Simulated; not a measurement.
**Ti2NOS MXene monolayer in a perpendicular field**

Wanted: the out-of-plane response of the Ti2NOS MXene monolayer. A positive field points along +c.

Program: an electronic-structure code. Level of theory: plane-wave DFT, PBE-D3(BJ), built-in PAW. Results are calculated unless marked as measured.

## Step 1: The structure

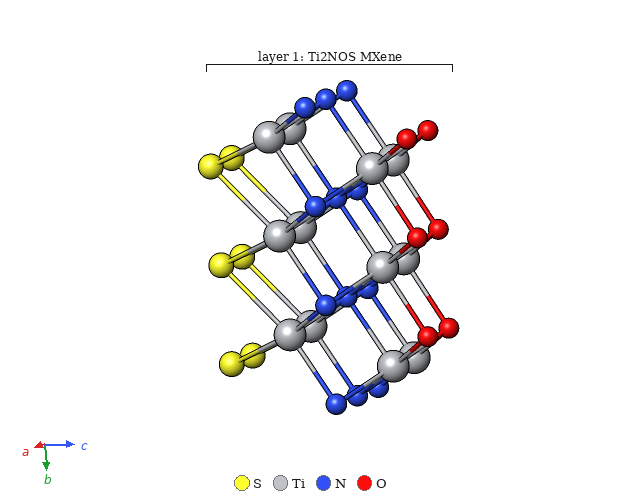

Start, viewed from the side, with the c axis across the page; sulfur yellow, titanium light grey, nitrogen blue, oxygen red. 2×3×1 cells are drawn. Some periodic images of atoms are drawn too.

The cell holds 5 atoms: 1 S, 2 Ti, 1 N and 1 O. Its edges and angles: a = 3.029 Å, b = 3.029 Å, c = 41.626 Å, α = 90.0°, β = 90.0°, γ = 120.0°. Vacuum lies along c.

## Step 2: Relaxing the slab

The starting cell is a guess, so the in-plane lattice and the atoms are relaxed first, with the slab cut off from its images along the normal.

input.yaml

```yaml
crystal:
  lattice:
    - [3.02874, 0.0, 0.0]
    - [-1.51437, 2.6229657815, 0.0]
    - [0.0, 0.0, 41.625646757]
  atoms:
    - { symbol: S, position: [0.3333333333, 0.6666666667, 0.4360292611] }
    - { symbol: Ti, position: [0.6666666667, 0.3333333333, 0.4786151695], spin: 1.0 }
    - { symbol: "N", position: [0.0, 0.0, 0.5073248763] }
    - { symbol: Ti, position: [0.3333333333, 0.6666666667, 0.536034583], spin: 1.0 }
    - { symbol: O, position: [0.6666666667, 0.3333333333, 0.5639707389] }
  periodic: [true, true, false]
magnetization:
  spin_polarized: true
kpoints:
  mp_grid: { grid: [12, 12, 1] }
hamiltonian:
  xc: pbe
  dispersion: d3bj
scf:
  occupations: { method: fermi_dirac, width: 0.05 }
  convergence: { dr2_threshold: 1.0e-09 }
relax:
  f_tol: 0.004
  max_steps: 90
  cell: {}
output:
  write_potential: true
  write_density: true
  volumetric_format: npy
```

Run with:

```sh
$ dft run input.yaml --threads 2 --pin off --max-ram 3072MiB --backend cpu --events-out ev --progress --plain --runs-dir out
```

Numbers of over 12 decimals in the logs are rounded to 6 here.

The program printed:

```text
Warning: relax.cell: scf.convergence.dr2_threshold = 1e-9 eV is looser than the 2.12878784446e-10 eV advised for a relaxation that steers and ends on the stress (1e-10 eV for each atom of the cell: 5, times the square of relax.cell.stress_2d_tol = 0.05 N/m over 15.3 Å (the atoms' height at the walk's start and 5 Å past either face), 3.263e-2 GPa, over a crystal's default 0.05). What an SCF threshold leaves in a stress goes as its square root, and in the free energy as the threshold itself, and one threshold admits the most on a small cell: [figures from the program's tests cut] Set scf.convergence.dr2_threshold to 2.12878784446e-10 eV or tighter. [rest of the remark cut]
Engine: dft, x86_64-unknown-linux-gnu
Pseudopotentials: kind: paw
Pseudopotential: S, paw, valence charge 6, recommended cutoff 420 eV (normal), S.paw
Pseudopotential: Ti, paw, valence charge 12, recommended cutoff 420 eV (normal), Ti.paw
Pseudopotential: N, paw, valence charge 5, recommended cutoff 420 eV (normal), N.paw
Pseudopotential: O, paw, valence charge 6, recommended cutoff 420 eV (normal), O.paw
Functional definition: PBE
  parameter kappa = 0.804
  parameter beta = 0.066725
  exchange = pbe_x(kappa = kappa, mu = beta*pi^2/3)
  correlation = pbe_c(beta = beta)
Crystal: 5 atoms, lattice volume = 330.686 Å³
Basis set: ecut = 420 eV, 6367 PW (Γ), exchange–correlation on 48×48×576 points (8 copies of the dense FFT grid, shifted against one another)
Bands: 27, of which v1, the nominal top of the filled ones, is band 21 counted from 1 (20 counted from 0)
Symmetry: 6 space group operations
Space group: P3m1 (ITA 156), of the structure as read, at distance tolerance 6.9e-5 Å
Magnetic group: BNS 156.49 (UNI 1279), of the structure as read, at distance tolerance 6.9e-5 Å
k-points: 19 of 144 (time reversal used)
Non-local potential: S, projectors of the file, l = 0: 2, l = 1: 2, l = 2: 2
Non-local potential: Ti, projectors of the file, l = 0: 3, l = 1: 2, l = 2: 3, l = 3: 1
Non-local potential: N, projectors of the file, l = 0: 2, l = 1: 2, l = 2: 1
Non-local potential: O, projectors of the file, l = 0: 2, l = 1: 2, l = 2: 1
PAW form: soft (Blöchl's): semilocal exchange-correlation on the pseudo side does not see the compensation charge
PAW one-centre angular grid: S, 110 points (default); XC on 64 Gauss nodes
PAW one-centre angular grid: Ti, 590 points (default); XC on 64 Gauss nodes
PAW one-centre angular grid: N, 110 points (default); XC on 64 Gauss nodes
PAW one-centre angular grid: O, 110 points (default); XC on 64 Gauss nodes
Initial density: superposition of atomic densities (neutral atoms: chi_scale 0, normalization atom)
Starting moments: Σ|m| = 2 μB on 2 of 5 sites
Initial wavefunctions: pseudopotential atomic-orbital guess
Functional: x = pbe(κ = 0.804, μ = 0.219515), c = pbe(β = 0.066725)
SCF iter   1: F=—  HF=-6865.432403 eV  |F-HF|=—  |Δ(HF+E_count)|=         —  Δρ=3.89e-2 (↑3.89e-2 ↓3.08e-2)  dr2=2.43e1  dr2_m=3.68e-1  M=0.882 μB ∫|m|=0.983 μB  β_m=0.30  ethr=3.10e-3  ⟨swp⟩=13.7  Hψ=7335  notcnv=0
Mixer restart at iter 1: flushing history
preconditioner: auto → LDOS  [metal: Δε(μ)=0.033 eV  Ē_g=10.021 eV  σ=0.050 eV  W_gap=0.16  n_scr=24 (ndim 8)  ℏωp=10.2 eV  f_vac=0.783  D(μ)=1.68/eV (n_scr^D=12)]
spin=Collinear: LDOS preconditioning applied to the charge; magnetization (m = ρ↑ − ρ↓) channel mixes plain (no charge-response kernel on spin).
SCF iter   2: F=—  HF=-6861.204332 eV  |F-HF|=—  |Δ(HF+E_count)|=    4.23e0  Δρ=1.83e-2 (↑1.83e-2 ↓1.19e-2)  dr2=3.67e0  dr2_m=2.11e-1  M=0.691 μB ∫|m|=0.895 μB  β_m=0.40  ethr=3.10e-3  ⟨swp⟩=5.1  Hψ=3319  notcnv=0  defer=31
SCF iter   3: F=—  HF=-6860.457002 eV  |F-HF|=—  |Δ(HF+E_count)|=   7.47e-1  Δρ=7.09e-3 (↑7.09e-3 ↓6.70e-3)  dr2=2.69e-1  dr2_m=7.39e-2  M=0.501 μB ∫|m|=0.731 μB  β_m=0.63  ethr=3.10e-3  ⟨swp⟩=4.0  Hψ=2696  notcnv=0  defer=28
SCF iter   4: F=—  HF=-6860.679899 eV  |F-HF|=—  |Δ(HF+E_count)|=         —  Δρ=6.07e-3 (↑6.07e-3 ↓3.24e-3)  dr2=1.10e-1  dr2_m=5.68e-2  M=0.154 μB ∫|m|=0.265 μB  β_m=0.63  ethr=6.57e-4  ⟨swp⟩=3.7  Hψ=2428  notcnv=0  defer=28
SCF iter   5: F=—  HF=-6860.655782 eV  |F-HF|=—  |Δ(HF+E_count)|=   2.41e-2  Δρ=2.02e-3 (↑2.02e-3 ↓1.44e-3)  dr2=1.05e-2  dr2_m=8.19e-3  M=0.080 μB ∫|m|=0.144 μB  β_m=0.81  ethr=2.69e-4  ⟨swp⟩=3.2  Hψ=1984  notcnv=0  defer=30
SCF iter   6: F=—  HF=-6860.658438 eV  |F-HF|=—  |Δ(HF+E_count)|=   2.66e-3  Δρ=7.37e-4 (↑3.91e-4 ↓7.37e-4)  dr2=2.15e-3  dr2_m=5.82e-4  M=0.026 μB ∫|m|=0.049 μB  β_m=0.83  ethr=2.56e-5  ⟨swp⟩=3.0  Hψ=2550  notcnv=0  defer=30
SCF iter   7: F=—  HF=-6860.658202 eV  |F-HF|=—  |Δ(HF+E_count)|=   2.36e-4  Δρ=2.60e-4 (↑2.60e-4 ↓2.04e-4)  dr2=9.28e-5  dr2_m=1.36e-4  M=0.012 μB ∫|m|=0.022 μB  β_m=0.85  ethr=5.23e-6  ⟨swp⟩=3.2  Hψ=2521  notcnv=0  defer=28
SCF iter   8: F=—  HF=-6860.658280 eV  |F-HF|=—  |Δ(HF+E_count)|=   7.85e-5  Δρ=5.62e-5 (↑5.62e-5 ↓5.24e-5)  dr2=4.06e-5  dr2_m=6.56e-6  M=0.003 μB ∫|m|=0.005 μB  β_m=0.81  ethr=2.26e-7  ⟨swp⟩=3.9  Hψ=2561  notcnv=0  defer=28
SCF iter   9: F=—  HF=-6860.658277 eV  |F-HF|=—  |Δ(HF+E_count)|=   3.42e-6  Δρ=2.69e-5 (↑2.12e-5 ↓2.69e-5)  dr2=7.97e-6  dr2_m=9.93e-7  M=0.001 μB ∫|m|=0.002 μB  β_m=0.75  ethr=9.91e-8  ⟨swp⟩=3.2  Hψ=1953  notcnv=0  defer=28
SCF iter  10: F=—  HF=-6860.658279 eV  |F-HF|=—  |Δ(HF+E_count)|=   1.77e-6  Δρ=6.38e-6 (↑6.38e-6 ↓5.55e-6)  dr2=3.42e-7  dr2_m=7.12e-8  M=0.000 μB ∫|m|=0.000 μB  β_m=0.86  ethr=1.94e-8  ⟨swp⟩=3.0  Hψ=1846  notcnv=0  defer=28
SCF iter  11: F=—  HF=-6860.658279 eV  |F-HF|=—  |Δ(HF+E_count)|=   9.98e-7  Δρ=2.22e-6 (↑1.52e-6 ↓2.22e-6)  dr2=3.76e-8  dr2_m=3.78e-9  M=0.000 μB ∫|m|=0.000 μB  β_m=0.81  ethr=8.33e-10  ⟨swp⟩=3.3  Hψ=2263  notcnv=0  defer=28
SCF iter  12: F=—  HF=-6860.658280 eV  |F-HF|=—  |Δ(HF+E_count)|=   5.26e-8  Δρ=5.89e-7 (↑5.89e-7 ↓4.39e-7)  dr2=8.69e-10  dr2_m=5.26e-10  M=0.000 μB ∫|m|=0.000 μB  β_m=0.85  ethr=9.17e-11  ⟨swp⟩=3.9  Hψ=2358  notcnv=0  defer=28
SCF iter  13: F=—  HF=-6860.658280 eV  |F-HF|=—  |Δ(HF+E_count)|=   2.10e-8  Δρ=2.30e-7 (↑1.74e-7 ↓2.30e-7)  dr2=2.06e-10  dr2_m=8.03e-11  M=0.000 μB ∫|m|=0.000 μB  β_m=0.87  ethr=2.12e-12  ⟨swp⟩=3.3  Hψ=2302  notcnv=0  defer=28
SCF iter  14: F=-6860.658280 eV  HF=-6860.658280 eV  |F-HF|=1.77e-10  |Δ(HF+E_count)|=   1.58e-9  Δρ=8.20e-8 (↑6.53e-8 ↓8.20e-8)  dr2=2.74e-11  dr2_m=1.05e-11  M=0.000 μB ∫|m|=0.000 μB  ethr=1.00e-12  ⟨swp⟩=8.3  Hψ=7296  notcnv=0
[...]
relax step   5: F+E_penalty+E_count = -6861.24751525 eV  Δ(F+E_penalty+E_count) = -3.622e-6 eV  max|allowed force component| = 1.674e-3 eV/Å  Δτ_max = 0.0009 Å  P = +0.015 N/m  Ω = 335.831 Å³  energy of the carried Pulay correction = -2.103e-3 eV  fix = [c, alpha, beta]  reactions: c +0.000 N/m  (9 SCF iters, accepted)
[...]
relax step   6: F+E_penalty+E_count = -6861.24974341 eV  Δ(F+E_penalty+E_count) = -2.228e-3 eV  max|allowed force component| = 1.753e-3 eV/Å  Δτ_max = 0.0000 Å  P = +0.062 N/m  Ω = 335.831 Å³  fix = [c, alpha, beta]  reactions: c +0.000 N/m  stress off target by 6.21e-2 N/m on what of the cell is left free  SCF on the basis re-selected at this cell (its energy is not comparable with the rows above)  (9 SCF iters)
[...]
relax step   7: F+E_penalty+E_count = -6861.24970390 eV  Δ(F+E_penalty+E_count) = +3.951e-5 eV  max|allowed force component| = 8.773e-4 eV/Å  Δτ_max = 0.0003 Å  P = +0.011 N/m  Ω = 335.946 Å³  energy of the carried Pulay correction = -4.577e-5 eV  fix = [c, alpha, beta]  reactions: c +0.000 N/m  (9 SCF iters, accepted)
iter 1 solved again at ethr=2.02e-7 eV; its pass at ethr=3.10e-3 eV (dr2=8.27e-5 eV) is discarded
SCF iter   1: F=—  HF=-6861.249621 eV  |F-HF|=—  |Δ(HF+E_count)|=         —  Δρ=5.73e-7 (↑5.42e-7 ↓5.73e-7)  dr2=4.22e-9  dr2_m=2.72e-12  M=-0.000 μB ∫|m|=0.000 μB  β_m=0.65  ethr=2.02e-7  ⟨swp⟩=7.0  Hψ=12810  notcnv=0
eigensolver tolerance schedule: the retry pair's looser diagonalisation over-reported the residual by 19593.78 of it (diagonalisation noise at an unbounded share of the residual, at the tolerance the schedule requests for it); recorded, not acted on — ethr = c·dr2/N_el stays at c = 1.0e-1
preconditioner: auto → Resta (q_TF=auto, 1.922 Å⁻¹)  ε∞=2.4  [insulator: Δε(μ)=0.143 eV  Ē_g=8.556 eV  σ=0.050 eV  W_gap=0.55  n_scr=24 (ndim 8)  ℏωp=10.1 eV  f_vac=0.799  D(μ)=1.76/eV (n_scr^D=12)  ε∞_Penn≈2.4  vacuum switching on, ρ_ref=5.3e-3 e/Å³]
spin=Collinear: Resta preconditioning applied to the charge; magnetization (m = ρ↑ − ρ↓) channel mixes plain (no charge-response kernel on spin).
SCF iter   2: F=—  HF=-6861.249729 eV  |F-HF|=—  |Δ(HF+E_count)|=   1.08e-4  Δρ=6.98e-7 (↑6.98e-7 ↓6.69e-7)  dr2=8.48e-9  dr2_m=1.10e-12  M=-0.000 μB ∫|m|=0.000 μB  β_m=0.30  ethr=1.03e-11  ⟨swp⟩=6.4  Hψ=4304  notcnv=0
SCF iter   3: F=—  HF=-6861.249729 eV  |F-HF|=—  |Δ(HF+E_count)|=  8.10e-10  Δρ=2.92e-7 (↑2.92e-7 ↓2.66e-7)  dr2=1.36e-9  dr2_m=1.34e-12  M=-0.000 μB ∫|m|=0.000 μB  β_m=0.45  ethr=1.03e-11  ⟨swp⟩=2.4  Hψ=1524  notcnv=0
SCF iter   4: F=-6861.249729 eV  HF=-6861.249729 eV  |F-HF|=5.99e-10  |Δ(HF+E_count)|=  2.29e-10  Δρ=2.10e-7 (↑2.10e-7 ↓1.89e-7)  dr2=9.21e-10  dr2_m=6.82e-13  M=-0.000 μB ∫|m|=0.000 μB  ethr=2.44e-12  ⟨swp⟩=13.7  Hψ=8732  notcnv=0
the starting moments were not kept: the SCF closed with an absolute magnetisation of 2.3e-6 μB, where they sum to 2 μB in size (2 sites). That is at most 0.1 of that sum. Measured as dr2_m measures the in/out step, that magnetisation stands 7.9e-13 eV from none, at or under the dr2_threshold of 1.0e-9 eV: it is no larger than a step whose dr2_m would equal this threshold.
SCF 8 converged in 4 iterations: F = -6861.249729 eV  dr2 = 9.21e-10
relax step   8: F+E_penalty+E_count = -6861.24972922 eV  Δ(F+E_penalty+E_count) = -2.533e-5 eV  max|allowed force component| = 8.791e-4 eV/Å  Δτ_max = 0.0000 Å  P = +0.011 N/m  Ω = 335.946 Å³  fix = [c, alpha, beta]  reactions: c +0.000 N/m  stress off target by 1.11e-2 N/m on what of the cell is left free  SCF on the basis re-selected at this cell (its energy is not comparable with the rows above)  (4 SCF iters)
basis re-selected at this cell: Δ(F+E_penalty+E_count) = -2.533e-5 eV, ΔP = +0.001 N/m vs the last step (what re-selecting the basis moved, of the pressure what is left beyond the Pulay correction that the steps carried, after the strain that the cell walked since its last selection, with what the two solves' SCF thresholds leave and, on support functions, any second-order correction that the steps lacked; it is no m [...]
WARN: The output density's exchange-correlation potential varies sharply where the density is thin. Do not read a vacuum level from v_tot or v_xc, or from such a field of the output density. On a cell that repeats whose density bears no net charge and no dipole along the vacuum's axis use v_es (v_loc + v_h of the components); under efield.dipole_correction with no amplitude use v_es + v_field, which holds any externa [...]
SCF converged after 4 iterations
Magnetization: -0.0000 μB (20.5000 up, 20.5000 down)
Absolute magnetization: 0.0000 μB (∫|ρ↑−ρ↓|, with the PAW one-centre terms)
Spin contamination: 0.0000 ħ² per cell (⟨S²⟩ above its minimum at these occupations)
Per-site moments (μB) at R_I (Å): [(2.0305957806145208e-7, 0.975916), (-3.753539427037556e-7, 0.879727), (3.524310692806662e-7, 0.879727), (-5.816040884182775e-7, 0.818915), (1.0136789835407699e-7, 0.818915)]
Free energy (F): -6861.249729 eV
Harris-Foulkes:  -6861.249729 eV  (|F-HF|=5.99e-10)
Internal energy: -6861.234373 eV  (E = F + TS)
E sigma→0 (E₀):  -6861.242051 eV
Entropy (-TS):   -0.015356 eV (-3.071 meV/atom)
Fermi energy:    -5.624428 eV
--- Per-component energies (eV) ---
  E_band       = -1037.799589
  E_kinetic    = 961.865797
  E_local      = -161512.185573  (includes V_loc(G=0)·N_el)
  E_nonlocal   = 132.753450
  E_hartree    = 80142.046035
  E_xc         = -429.667615
  E_vxc        = -506.955153  (∫ρ·V_xc dr)
  E_paw        = -2978.188299  (= ΣΔE_a)
  E_vpaw       = -397.368889  (= ΣTr[D̂ρ^β])
  E_aug_tail   = 0.002774  (compensation charges beyond the density's cutoff)
  E_ewald      = 76823.640403
  E_disp       = -1.501345  (pairwise vdW)
  E_smearing   = -0.015356  (= −TS)
  E_closure    = -0.000000  (closes the sum)
  Σ components = -6861.249729   (vs F -6861.249729, Δ=0.00e0)
--- Forces (eV/Å), atoms counted from 1 ---
  atom   1  S      0.00000000    -0.00000000    -0.00050884
  atom   2  Ti     0.00000000     0.00000000    -0.00037437
  atom   3  N      0.00000000     0.00000000     0.00088031
  atom   4  Ti     0.00000000     0.00000000     0.00061100
  atom   5  O      0.00000000     0.00000000    -0.00060230
  max |Σ_I F_I| component: 5.79e-6 eV/Å
--- 2D stress c σ (N/m, compression-positive) ---
        0.011090       0.000000      -0.000000
        0.000000       0.011090      -0.000000
       -0.000000      -0.000000       0.000000
  P = ½ c Tr σ = 0.0111 N/m
--- Band table (eV; the first three rows and the last of 38) ---
  k-point 0 ↑: bands = [... 17 lower, -7.9980, -5.6854, -5.6854, -5.5124, -5.5124, -5.1105, -4.3000, -4.3000, ... 2 higher]
  k-point 1 ↑: bands = [... 17 lower, -7.9118, -6.3624, -6.0929, -5.4512, -5.0868, -4.8196, -4.2934, -4.2381, ... 2 higher]
  k-point 2 ↑: bands = [... 17 lower, -8.3088, -7.0889, -6.4286, -5.7385, -4.8222, -4.4765, -4.2367, -3.9086, ... 2 higher]
  k-point 18 ↓: bands = [... 17 lower, -9.5760, -9.1646, -8.3785, -4.8240, -4.7907, -4.0265, -3.6947, -3.4084, ... 2 higher]
  the weakly bound empty levels are not read free of the cell's end (no_gap_told)
--- Relaxed structure (6 steps of the walk, 6 accepted, 2 SCFs on fresh bases) ---
  F+E_penalty+E_count = -6861.24972922 eV   max|allowed force component| = 8.791e-4 eV/Å   (the final SCF, on the basis selected at the relaxed cell)
  cell:  # Å, volume = 335.9463 Å³
    - [3.052735, 0, 0]
    - [-1.526368, 2.643746, 0]
    - [0, 0, 41.625646757]
  atoms:
    - { symbol: S, position: [0.333333, 0.666667, 0.440453] }
    - { symbol: Ti, position: [0.666667, 0.333333, 0.478368] }
    - { symbol: N, position: [0, 0, 0.507215] }
    - { symbol: Ti, position: [0.333333, 0.666667, 0.536994] }
    - { symbol: O, position: [0.666667, 0.333333, 0.558944] }
```

Run time: 4.7 min. Hardware: 2 threads of Intel Xeon at 2.70GHz, shared host; peak memory 0.81 GiB; 8.8 min of CPU time.

The steps of the relaxation:

```tsv
step	energy less that of the first step (eV)	largest force component (eV/Å)	volume (Å³)
1	0.0000	3.3307	330.69
2	-0.5593	1.0840	337.27
3	-0.5830	0.4019	333.35
4	-0.5892	0.0134	335.81
5	-0.5892	0.0017	335.83
6*	-0.5915	0.0018	335.83
7	-0.5914	0.0009	335.95
8*	-0.5914	0.0009	335.95
```

Relaxation steps marked * repeat the geometry before them on a plane-wave basis chosen anew for their cell, so energy and pressure can jump there.

Forces are held to the 6 operations that the run works with; a distortion that breaks them can't arise in this run.

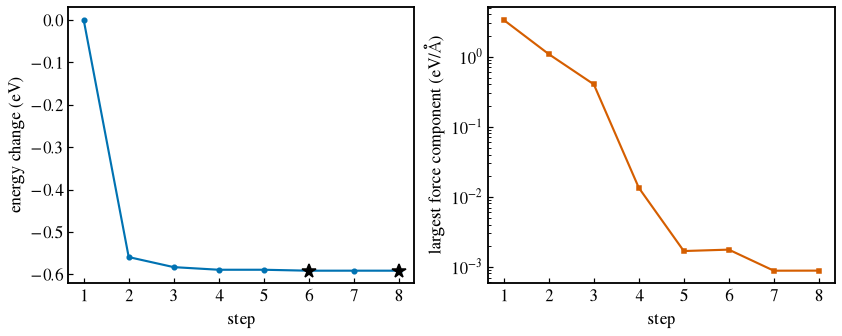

Energy and largest force along the relaxation. Stars mark steps on a basis chosen anew.

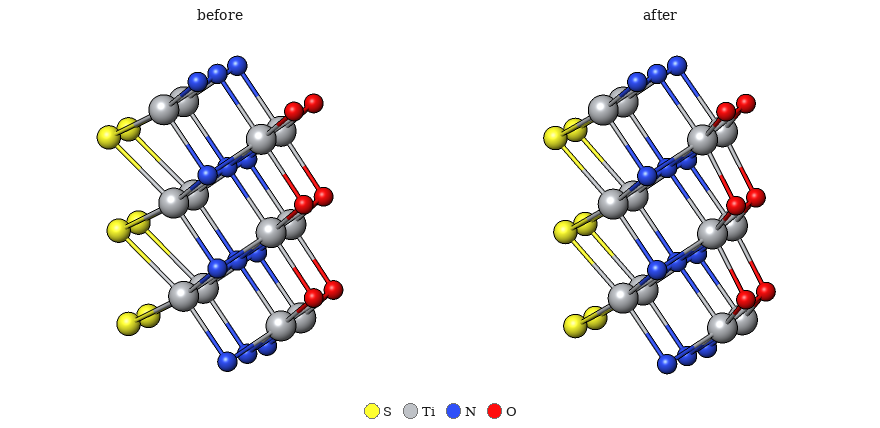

The structure before and after the relaxation, drawn at the same scale.

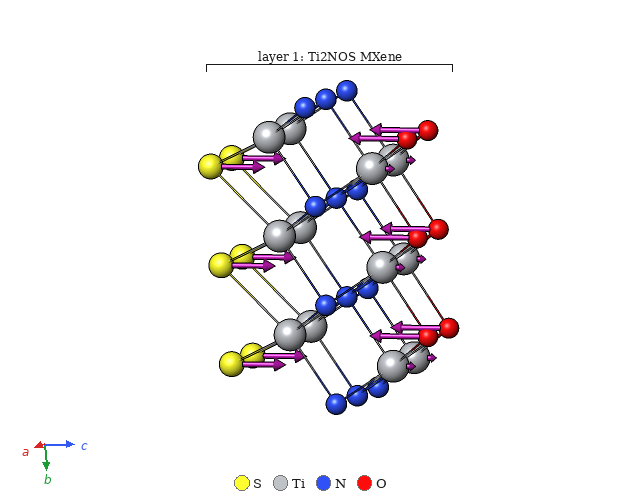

Displacements in the relaxation, exaggerated, measured against the changing cell; the longest in the cell stands for 0.21 Å. 2×3×1 cells are drawn. Some periodic images of atoms are drawn too.

```tsv
cell as run	before	after	change
a (Å)	3.029	3.053	+0.8 %
b (Å)	3.029	3.053	+0.8 %
```

The atoms that moved most (Å, along periodic axes as changes of fractional coordinates times the final cell, across vacuum about the mean position):

```tsv
atom	dx	dy	dz	length
O5	0.000	0.000	-0.209	0.209
S1	0.000	0.000	0.184	0.184
Ti4	0.000	0.000	0.040	0.040
Ti2	0.000	0.000	-0.010	0.010
```

Final coordinates:

```cif
data_structure
_symmetry_space_group_name_H-M 'P 1'
_symmetry_Int_Tables_number 1
_cell_length_a 3.0527
_cell_length_b 3.0527
_cell_length_c 41.6256
_cell_angle_alpha 90.000
_cell_angle_beta 90.000
_cell_angle_gamma 120.000
_cell_volume 335.95
loop_
_atom_site_label
_atom_site_type_symbol
_atom_site_fract_x
_atom_site_fract_y
_atom_site_fract_z
_atom_site_occupancy
S1 S 0.33333 0.66667 0.44045 1
Ti2 Ti 0.66667 0.33333 0.47837 1
N3 N 0.00000 0.00000 0.50722 1
Ti4 Ti 0.33333 0.66667 0.53699 1
O5 O 0.66667 0.33333 0.55894 1
```

This step gave:

```yaml
energy_at_zero_smearing: -6861.2421 eV
```

The lattice constant a goes from 3.029 to 3.053 Å.

(Continued in part 2 of 2.)

[Logs are printed without paths, hosts, clocks, repeated set-up lines and the standing remarks that a program may print on its own settings, such as how far it seeks lower states.]

[Hosts, paths, dates, database ids (printed as entryN), source tags and the programs' standing remarks are cut or masked in the printed files.]

[Maps of the electrostatic potential energy from the program leave out the sawtooth potential of an applied field or a dipole correction, so their vacuum need not be flat; planar profiles and work functions include it.]
